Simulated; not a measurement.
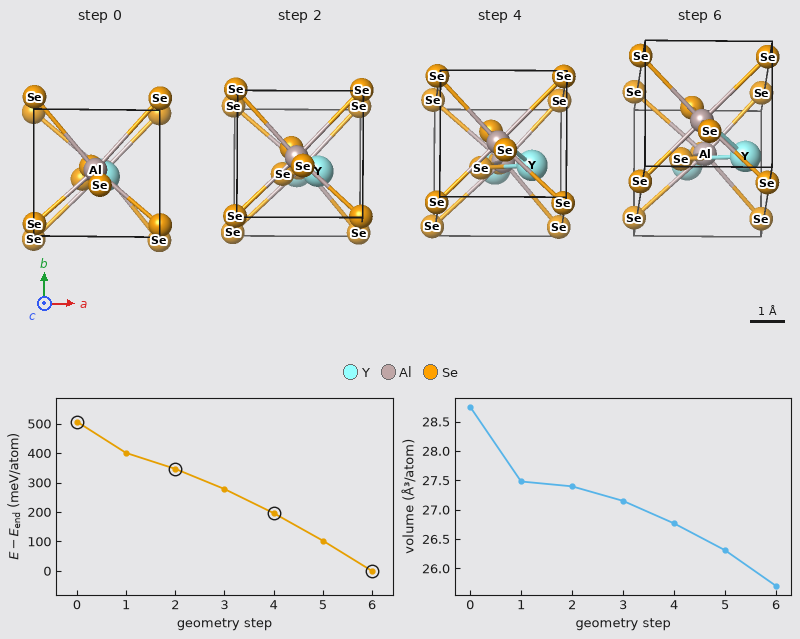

Frames of a relaxation of a crystal of YAlSe₃ (a generated structure, set up in P1) (coarse preliminary run), marked on the history of the run. A ball-and-stick model of the cell of the calculation, seen along the c axis.

Computed with DFT PBE, scalar-relativistic, plane waves, PAW. (plane-wave cutoff 420 eV; k-point mesh 6 × 6 × 1; occupations gaussian; smearing width 0.2 eV; no spin polarisation; cell and atoms relaxed; force threshold 0.025 eV/Å; at most 60 steps)

Question: What happens along the run?

Answer: The run was cut off at its time limit before the relaxation converged, so the last structure is only a point on the way. The energy falls by 507 meV per atom in 6 geometry steps. Largest force component: 2.2 eV/Å at the start, 1.3 eV/Å at the end. Pressure: −0.93 GPa at the start and −0.47 GPa at the end. The atom that moves furthest relative to the cell is a Y atom (1.12 Å roughly along [3 −1 0]). By element the largest moves are Y 1.12 Å, Se 0.73 Å, Al 0.23 Å. The drawn cell changes as follows: a 3.727 → 3.766 Å (+1.1 %), b 3.763 → 3.762 Å (0.0 %), c 20.517 → 18.695 Å (−8.9 %), α 88.1° → 76.1°, β 89.9° → 88.2°, γ 90.6° → 90.2°; the volume changes by −10.6 %. Near-neighbour distances that change, for instance: Se–Y 4.094 → 2.685 Å, Se–Y 4.308 → 3.068 Å, Se–Y 4.379 → 3.288 Å, Se–Y 4.266 → 3.183 Å. New bonds form: Se–Y (4.09 → 2.68 Å), Se–Y (4.27 → 3.18 Å), Se–Y (4.31 → 3.07 Å), Se–Y (4.38 → 3.29 Å). Among the angles between lasting bonds that change: Se–Y–Se 157.6° → 94.8°, Y–Se–Al 165.8° → 119.3°, Y–Se–Al 149.5° → 120.1°. The space group stays P1 (No. 1). From step 0 to 2: a Y atom moves most (0.37 Å), volume −4.7 %, energy −160 meV per atom. From step 2 to 4: a Y atom moves most (0.38 Å), volume −2.3 %, energy −150 meV per atom. From step 4 to 6: a Y atom moves most (0.36 Å), volume −4.0 %, energy −196 meV per atom.

| step | E − E(0), meV/atom | largest force component, eV/Å | pressure, GPa | volume, Å³/atom |
| --- | --- | --- | --- | --- |
| 0 | 0.00 | 2.2250 | -0.93 | 28.755 |
| 1 | -106.17 | 0.9851 | 0.82 | 27.482 |
| 2 | -160.28 | 1.1122 | 0.10 | 27.399 |
| 3 | -228.73 | 1.2801 | -0.32 | 27.151 |
| 4 | -310.61 | 1.3003 | -0.44 | 26.768 |
| 5 | -404.08 | 1.1024 | -0.56 | 26.311 |
| 6 | -507.05 | 1.3122 | -0.47 | 25.704 |

Cost: the PBE cell relaxation behind this (10 atoms in its input) was stopped at its time limit after 4.8 min of wall time on one thread of Intel Xeon Platinum 8259CL (Skylake/Cascade Lake), with a peak memory of 0.79 GiB. Command: `dft run input.yaml --threads 1 --pin off --max-ram 2048MiB --backend cpu --events-out ev --progress --plain --runs-dir out`. The host was shared, so the time is rough. The program was a development build.
